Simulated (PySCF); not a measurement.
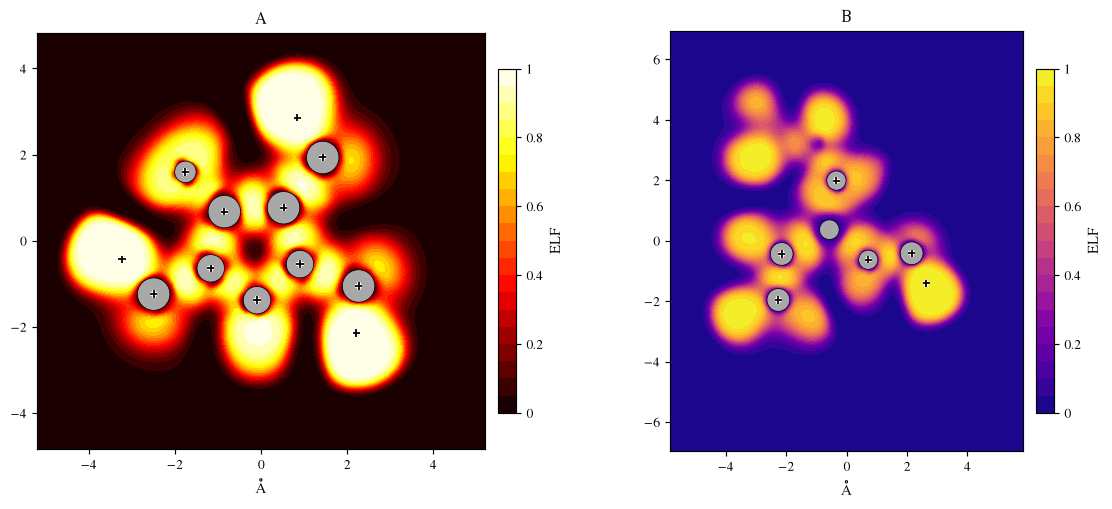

The electron localisation function of 2 systems, each on a plane through atoms (crosses mark nuclei in the plane; grey discs cover the cores).

Method: PBE0/pcSseg-1, SCF density, gas phase, non-relativistic (PySCF).

System 1: C5H9FN3 (charge +1), the plane of atoms C3, N5 and C6. Geometry: PBE0-D3(BJ)/def2-SVP.

```xyz
18

C    -1.8220    1.4795    0.0454
C    -0.5901    0.6615    0.0068
C     0.7390    1.0106   -0.0998
F     1.2991    2.1699   -0.1969
N     1.4576   -0.1367   -0.0856
C     2.9020   -0.2860   -0.1795
N     0.6771   -1.1774    0.0214
N    -0.5328   -0.6996    0.0755
C    -1.6576   -1.6107    0.1998
H    -1.5597    2.5439    0.0009
H    -2.3880    1.3042    0.9729
H    -2.4779    1.2525   -0.8090
H     3.3458    0.7155   -0.2063
H     3.2628   -0.8357    0.6985
H     3.1494   -0.8325   -1.0984
H    -2.3323   -1.4794   -0.6564
H    -2.1945   -1.4064    1.1357
H    -1.2572   -2.6302    0.2109
```

System 2: C10H26N2Si (SiEt2(NHiPr)2), the plane of atoms N16, C17 and H21. Geometry: PBE0-D3(BJ)/def2-SVP.

```yaml
atoms:
  - { symbol: Si, position_ang: [0.0833, 0.1482, 0.5063] }
  - { symbol: C, position_ang: [0.3861, 0.1396, 2.3798] }
  - { symbol: C, position_ang: [0.5151, 1.4796, 3.1000] }
  - { symbol: H, position_ang: [1.2948, -0.4666, 2.5464] }
  - { symbol: H, position_ang: [-0.4333, -0.4512, 2.8276] }
  - { symbol: H, position_ang: [0.7073, 1.3494, 4.1774] }
  - { symbol: H, position_ang: [1.3347, 2.0910, 2.6939] }
  - { symbol: H, position_ang: [-0.4016, 2.0849, 3.0130] }
  - { symbol: C, position_ang: [1.7025, 0.4590, -0.4157] }
  - { symbol: C, position_ang: [2.3503, 1.8075, -0.1127] }
  - { symbol: H, position_ang: [1.4988, 0.3702, -1.4950] }
  - { symbol: H, position_ang: [2.4026, -0.3615, -0.1784] }
  - { symbol: H, position_ang: [3.2246, 1.9988, -0.7551] }
  - { symbol: H, position_ang: [1.6374, 2.6340, -0.2613] }
  - { symbol: H, position_ang: [2.6979, 1.8669, 0.9303] }
  - { symbol: N, position_ang: [-1.0929, 1.4045, 0.2656] }
  - { symbol: C, position_ang: [-1.8750, 1.7479, -0.9101] }
  - { symbol: C, position_ang: [-3.2028, 0.9917, -0.9610] }
  - { symbol: C, position_ang: [-1.0795, 1.5273, -2.1885] }
  - { symbol: H, position_ang: [-1.4881, 1.7853, 1.1179] }
  - { symbol: H, position_ang: [-2.1091, 2.8286, -0.8539] }
  - { symbol: H, position_ang: [-3.0160, -0.0859, -1.0931] }
  - { symbol: H, position_ang: [-3.8351, 1.3357, -1.7954] }
  - { symbol: H, position_ang: [-3.7694, 1.1299, -0.0267] }
  - { symbol: H, position_ang: [-0.8248, 0.4616, -2.3029] }
  - { symbol: H, position_ang: [-1.6679, 1.8300, -3.0673] }
  - { symbol: H, position_ang: [-0.1471, 2.1105, -2.1809] }
  - { symbol: N, position_ang: [-0.6023, -1.3579, -0.0626] }
  - { symbol: C, position_ang: [0.0201, -2.6398, -0.3693] }
  - { symbol: C, position_ang: [0.9962, -3.1084, 0.7093] }
  - { symbol: C, position_ang: [0.6756, -2.6426, -1.7483] }
  - { symbol: H, position_ang: [-1.5786, -1.4537, 0.1933] }
  - { symbol: H, position_ang: [-0.7970, -3.3817, -0.4064] }
  - { symbol: H, position_ang: [1.8610, -2.4285, 0.7805] }
  - { symbol: H, position_ang: [1.3863, -4.1149, 0.4903] }
  - { symbol: H, position_ang: [0.5067, -3.1338, 1.6944] }
  - { symbol: H, position_ang: [1.5246, -1.9439, -1.7864] }
  - { symbol: H, position_ang: [1.0550, -3.6442, -2.0056] }
  - { symbol: H, position_ang: [-0.0483, -2.3364, -2.5178] }
```

Question: Match each panel to its system.

Answer: Panel A is system 1, C5H9FN3: the plane holds C, F, N and H. C–F (1.29 Å): the ELF peaks at about 0.85 between the atoms; a polar covalent bond. Panel B is system 2, C10H26N2Si: the plane holds C, N and H. C–N (1.45 Å): the ELF peaks at about 0.90 between the atoms; localised, covalent bonding.

Timing: of two timed runs behind this (PBE0/pcSseg-1 NMR shielding; inputs of 18 to 39 atoms), the shorter needed 30 s of wall time and the longer 1.7 min, on 1 to 2 threads of Intel Xeon 6975P-C. The hosts were shared, so the times are rough.
